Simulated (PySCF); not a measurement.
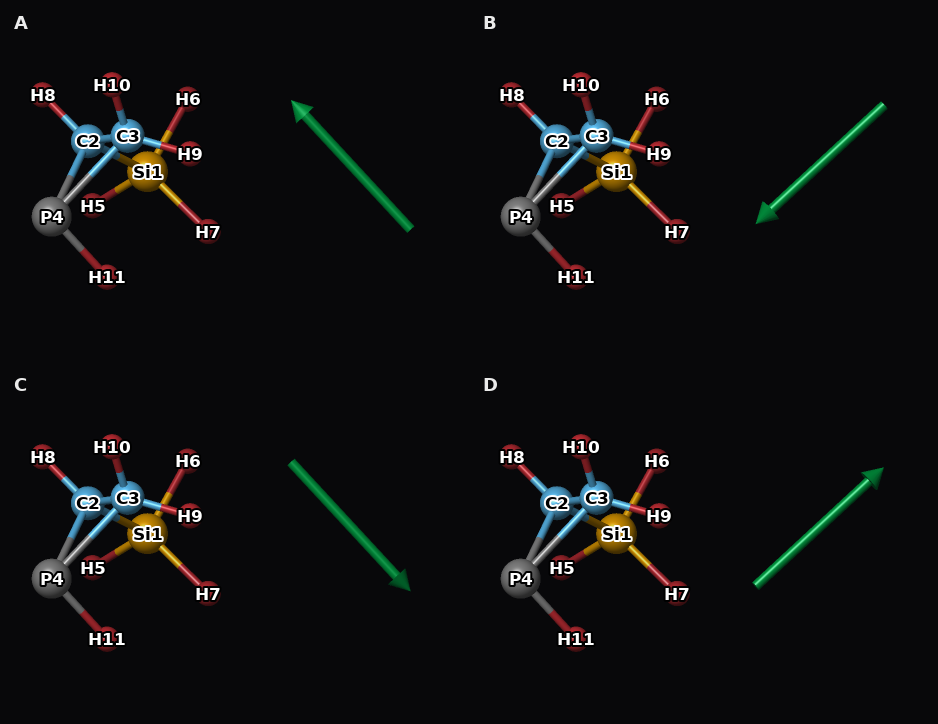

The same molecule four times, each with an arrow. Computed geometry: GFN2-xTB optimisation. No frequency run is at hand to confirm it as a minimum. Properties computed with CAM-B3LYP/def2-SVPD, gas phase (PySCF 2.14.0).

Question: Which arrow points along the dipole moment, from the negative to the positive end?

Answer: D. The dipole moment is 0.82 D; it points from the side of P4, H11 to the side of H6 (the outermost atoms at the two ends).

The geometry is semi-empirical. Around P, Si such bond lengths and angles can be off by a tenth of an ångström or more and by several degrees, and values that hang on the shape move with them.

Time and hardware: the TDDFT CAM-B3LYP/def2-SVPD run behind this (11 atoms in its input) took 13 s (wall time) on one thread of Arm Neoverse V1, with a peak memory of 0.61 GiB. The host was shared with other jobs.
